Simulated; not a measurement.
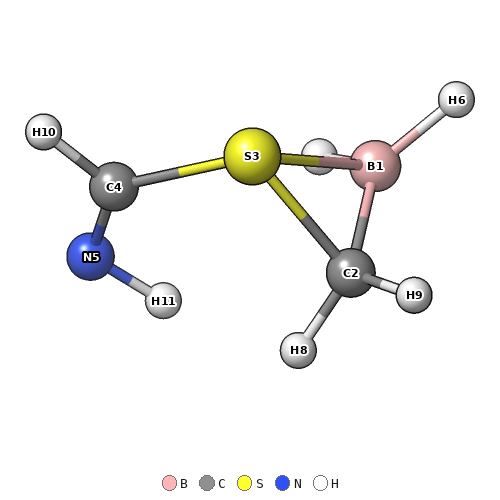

The system is C₂H₆BNS; the picture shows the reference structure. First axis: dihedral S3–C4–N5–H11. Second axis: dihedral B1–S3–C4–N5. Nothing is relaxed (all other coordinates rigid). The grid has 10 × 10 points. Energies: kJ/mol, counted from the lowest grid point. Energies and slopes of some neighbouring points disagree (a jump in structure or state, or too coarse a mesh). The dihedral twists a double bond; near 90° a spin-restricted reference is unreliable. Level of theory: RKS PBE0-D4/def2-SVP.

Its coordinates:

```json
{"atom": "B", "x (Å)": "-0.9166", "y (Å)": "0.9723", "z (Å)": "-0.6267"}
{"atom": "C", "x (Å)": "0.2630", "y (Å)": "0.1586", "z (Å)": "-1.2363"}
{"atom": "S", "x (Å)": "0.9719", "y (Å)": "0.7999", "z (Å)": "0.3375"}
{"atom": "C", "x (Å)": "0.6753", "y (Å)": "-0.5531", "z (Å)": "1.4870"}
{"atom": "N", "x (Å)": "-0.0062", "y (Å)": "-1.5978", "z (Å)": "1.3540"}
{"atom": "H", "x (Å)": "-1.0641", "y (Å)": "2.1274", "z (Å)": "-0.9469"}
{"atom": "H", "x (Å)": "-1.7310", "y (Å)": "0.4111", "z (Å)": "0.0685"}
{"atom": "H", "x (Å)": "0.2878", "y (Å)": "-0.9393", "z (Å)": "-1.2400"}
{"atom": "H", "x (Å)": "0.8588", "y (Å)": "0.5787", "z (Å)": "-2.0549"}
{"atom": "H", "x (Å)": "1.2169", "y (Å)": "-0.3547", "z (Å)": "2.4260"}
{"atom": "H", "x (Å)": "-0.4903", "y (Å)": "-1.6600", "z (Å)": "0.4525"}
```

Range: dihedral S3–C4–N5–H11 from −180 to 144°; dihedral B1–S3–C4–N5 from −180 to 144°.

What will the energy surface look like?

Answer. The lowest grid point is at dihedral S3–C4–N5–H11 = 0°, dihedral B1–S3–C4–N5 = 36°. Some other grid points that lie below all their computed neighbours, which need not make them true minima: dihedral S3–C4–N5–H11 = 0°, dihedral B1–S3–C4–N5 = −144° (5 kJ/mol higher); dihedral S3–C4–N5–H11 = −180°, dihedral B1–S3–C4–N5 = 72° (10 kJ/mol higher); dihedral S3–C4–N5–H11 = −180°, dihedral B1–S3–C4–N5 = −144° (21 kJ/mol higher). The highest grid point, dihedral S3–C4–N5–H11 = −108°, dihedral B1–S3–C4–N5 = 144°, lies 192 kJ/mol above the lowest.

| dihedral B1–S3–C4–N5 ↓, dihedral S3–C4–N5–H11 → | −180 | −144 | −108 | −72 | −36 | 0 | 36 | 72 | 108 | 144 |
| --- | --- | --- | --- | --- | --- | --- | --- | --- | --- | --- |
| 144 | 36 | 86 | 192 | 178 | 67 | 22 | 71 | 181 | 181 | 78 |
| 108 | 28 | 74 | 174 | 163 | 60 | 18 | 67 | 173 | 171 | 70 |
| 72 | 10 | 52 | 142 | 135 | 44 | 6 | 51 | 147 | 145 | 52 |
| 36 | 10 | 51 | 140 | 132 | 37 | 0 | 46 | 140 | 142 | 51 |
| 0 | 28 | 72 | 169 | 160 | 54 | 8 | 57 | 160 | 167 | 70 |
| −36 | 39 | 83 | 187 | 181 | 68 | 16 | 62 | 175 | 190 | 86 |
| −72 | 36 | 76 | 175 | 176 | 68 | 17 | 59 | 167 | 186 | 85 |
| −108 | 26 | 64 | 156 | 154 | 56 | 10 | 51 | 150 | 163 | 71 |
| −144 | 21 | 63 | 154 | 147 | 49 | 5 | 49 | 145 | 150 | 60 |
| −180 | 27 | 75 | 175 | 162 | 57 | 12 | 59 | 161 | 163 | 67 |

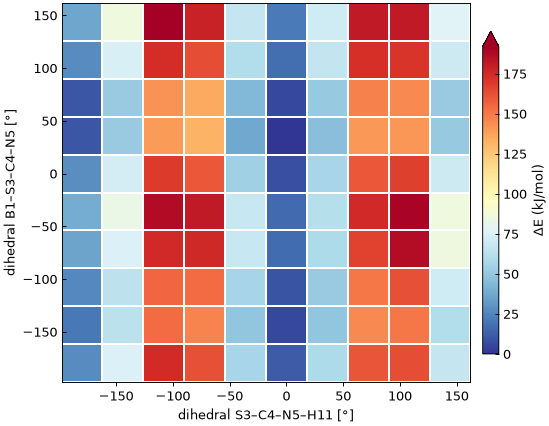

Drawn: one coloured cell a grid point, one colour for all values above the top of the scale.

Time for the 100 points that were run: 11 min on 1 thread of Arm Neoverse V1 (shared host).
